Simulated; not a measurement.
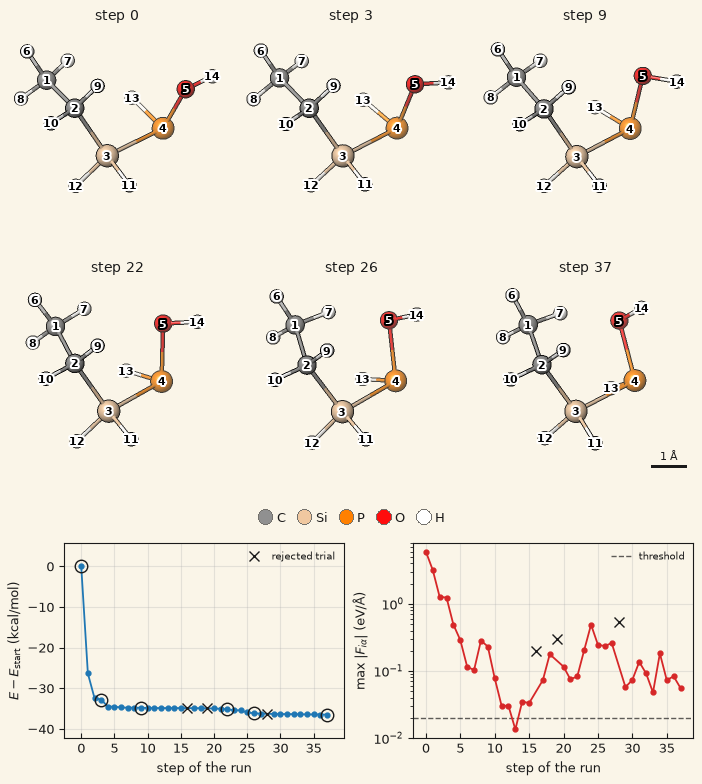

Frames of a relaxation of C$_{2}$H$_{9}$OPSi, marked on the history of the run. Style: ball-and-stick. Shown at a tilt.

The run prepares the start of a later molecular dynamics calculation, from a guessed geometry.

All numbers below come from RKS BLYP-D4/STO-3G. Set-up: no spin polarisation; force threshold 0.02 eV/Å; at most 40 steps.

Describe the path.

The relaxation stopped without meeting its thresholds, so the last structure isn't shown to be converged. O5 moves most after the best rigid fit: 1.40 Å. By element the largest moves are O 1.40 Å, H 1.32 Å, C 0.45 Å, P 0.15 Å, Si 0.12 Å. Near-neighbour distances that change, for instance: P4–O5 1.577 → 1.794 Å, C1–C2 1.460 → 1.572 Å, P4–H13 1.532 → 1.430 Å, O5–H14 0.951 → 1.045 Å. Bond angles that change, for instance: P4–O5–H14 112.5° → 100.8°, H6–C1–H7 102.6° → 110.1°, O5–P4–H13 98.3° → 91.6°. Among other motions, groups turn about P4–O5 by about 75°, Si3–P4 by about 55°. Over 34 accepted moves (37 points after the start) the energy falls by 36.4 kcal/mol. The largest force component goes from 6 to 0.056 eV/Å. The line search rejected the trial steps at points 16, 19, 28 of the run, counted from 0. The forces were under the threshold at step 13 (counted from 0), but the run went on from there. From step 0 to 3: O5 moves most (0.22 Å), energy −32.8 kcal/mol. From step 3 to 9: O and H atoms move most (0.43 Å), energy −1.99 kcal/mol. From step 9 to 22: H14 moves most (0.49 Å), energy −0.39 kcal/mol. From step 22 to 26: H14 moves most (0.48 Å), energy −0.97 kcal/mol. From step 26 to 37: H13 moves most (0.47 Å), energy −0.34 kcal/mol.

| step | E − E(0), kcal/mol | largest force component, eV/Å | note |
| --- | --- | --- | --- |
| 0 | 0.00 | 5.9841 |  |
| 1 | -26.33 | 3.1803 |  |
| 2 | -32.37 | 1.2704 |  |
| 3 | -32.76 | 1.2390 |  |
| 4 | -34.47 | 0.4888 |  |
| 5 | -34.50 | 0.2887 |  |
| 6 | -34.69 | 0.1155 |  |
| 7 | -34.75 | 0.1031 |  |
| 8 | -34.75 | 0.2831 |  |
| 9 | -34.75 | 0.2311 |  |
| 10 | -34.82 | 0.0780 |  |
| 11 | -34.83 | 0.0304 |  |
| 13 | -34.84 | 0.0135 |  |
| 14 | -34.84 | 0.0351 |  |
| 16 | -34.84 | 0.2015 | rejected |
| 17 | -34.86 | 0.0731 |  |
| 19 | -34.87 | 0.3018 | rejected |
| 20 | -34.94 | 0.1160 |  |
| 21 | -35.01 | 0.0749 |  |
| 23 | -35.37 | 0.2037 |  |
| 24 | -35.40 | 0.4886 |  |
| 26 | -36.11 | 0.2347 |  |
| 27 | -36.20 | 0.2607 |  |
| 28 | -36.19 | 0.5319 | rejected |
| 30 | -36.31 | 0.0735 |  |
| 31 | -36.32 | 0.1364 |  |
| 33 | -36.37 | 0.0479 |  |
| 34 | -36.39 | 0.1820 |  |
| 36 | -36.42 | 0.0832 |  |
| 37 | -36.45 | 0.0557 |  |

Limits of the set-up: STO-3G is a minimal basis, so the numbers are rough.

The BLYP-D4/STO-3G relaxation behind this (14 atoms in its input) lasted 2 min of wall time on one thread of Intel Xeon Platinum 8488C (Sapphire Rapids), with a peak memory of 0.17 GiB. The command was `dft run input.yaml --threads 1 --pin off --max-ram 2048MiB --backend cpu --events-out ev --progress --plain --runs-dir out`. The host was shared, and the program was a development build.
